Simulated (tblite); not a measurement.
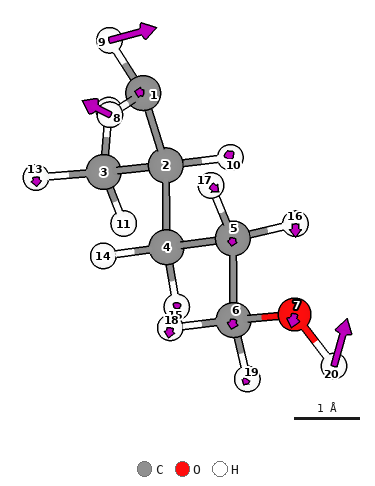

This is a relaxation of C6H13O (multiplicity 2). The starting structure is drawn; purple arrows show the displacements, at their true length. The two geometries are superimposed by the best rigid fit.

A ball-and-stick model, seen from a free direction.

Method: GFN2-xTB geometry optimisation, gas phase (tblite). 

**Describe the change and its energy.**

Over 112 geometry steps the energy falls by 69.3 kJ/mol. The atom that moves furthest after the best rigid fit is an H atom (0.83 Å). Largest moves by element: H 0.83 Å, O 0.25 Å, C 0.17 Å. Among the contacts that change: C–H 1.115 → 1.073 Å, H–O 1.006 → 0.964 Å, C–C 1.505 → 1.546 Å, C–C 1.497 → 1.526 Å. Among the angles between lasting bonds that change: C–C–H 111.8° → 121.0°, C–C–H 113.8° → 119.8°, C–C–H 115.0° → 109.7°. Groups turn about C–O by about 70°.

Time and hardware: the GFN2-xTB geometry optimisation behind this (20 atoms in its input) took 0.54 s on one thread of Arm Neoverse V2, with a peak memory of 0.18 GiB. The host was shared with other jobs.
